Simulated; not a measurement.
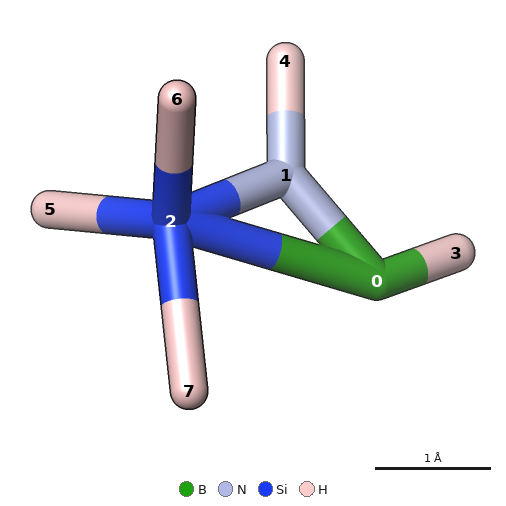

The structure as it stands in the input. Atoms are numbered from 0, in the order of the input.

The calculation was set up as follows.

```yaml
crystal:
  periodic: [false, false, false]
  atoms:
    - {symbol: B, position_ang: [-1.035484, -0.150276, -0.776011]}
    - {symbol: N, position_ang: [-0.118418, 0.462414, -0.265103]}
    - {symbol: Si, position_ang: [0.463835, -0.377116, 0.510947]}
    - {symbol: H, position_ang: [-1.446793, 0.403066, -1.309997]}
    - {symbol: H, position_ang: [0.251221, 1.478536, -0.340906]}
    - {symbol: H, position_ang: [0.260763, 0.363738, 1.808447]}
    - {symbol: H, position_ang: [1.824154, -0.351771, -0.139122]}
    - {symbol: H, position_ang: [-0.199278, -1.828591, 0.511746]}
basis:
  gaussian: {orbitals: def2-SVP}
magnetization: {spin_polarized: true, initial_magnetization: 1}
hamiltonian: {xc: pbe, dispersion: d4}
relax: {f_tol: 0.03, max_steps: 250}
```

It was started with:

```sh
dft run in.yaml --threads 2 --pin off --events-out ev --progress --plain --max-ram 4352MiB
```

Result (its end):

```
mean field -10112.89589860 eV, -371.6420695065 hartree, gradient 1.4e-5 eV, S^2 0.753128; 1 other end points of the search recorded, 0 dependent functions left out
the calculation of the forces begins
reference -10112.89593477 eV, -371.6420708356 hartree; 16, 15 occupied and 55, 56 virtual orbitals, 812 factors
Total energy: -10113.02832204 eV, -371.6469359782 hartree
Atom 0 at    -1.364460     0.055700    -1.109329 Å, force     0.008431    -0.000240     0.006321 eV/Å
Atom 1 at    -0.254943     0.500161    -0.390962 Å, force    -0.010131     0.015348    -0.015457 eV/Å
Atom 2 at     0.699553    -0.488918     0.740326 Å, force     0.009772     0.007005     0.007806 eV/Å
Atom 3 at    -2.029556     0.717275    -1.885470 Å, force    -0.000164     0.002569    -0.001042 eV/Å
Atom 4 at     0.049699     1.479925    -0.512860 Å, force    -0.007221    -0.014810     0.000566 eV/Å
Atom 5 at     0.659412     0.126214     2.113309 Å, force     0.000891    -0.002522     0.003592 eV/Å
Atom 6 at     2.135614    -0.529096     0.291747 Å, force     0.001875    -0.003725     0.000288 eV/Å
Atom 7 at     0.104682    -1.861260     0.753240 Å, force    -0.003452    -0.003625    -0.002074 eV/Å
Dipole moment:     0.304865     0.258519     0.146444 e Å
```

Timing: the calculation behind this (8 atoms in its input) took 18 s (wall time) on 2 threads of Arm Neoverse V1. The host was shared, and the program was a development build.
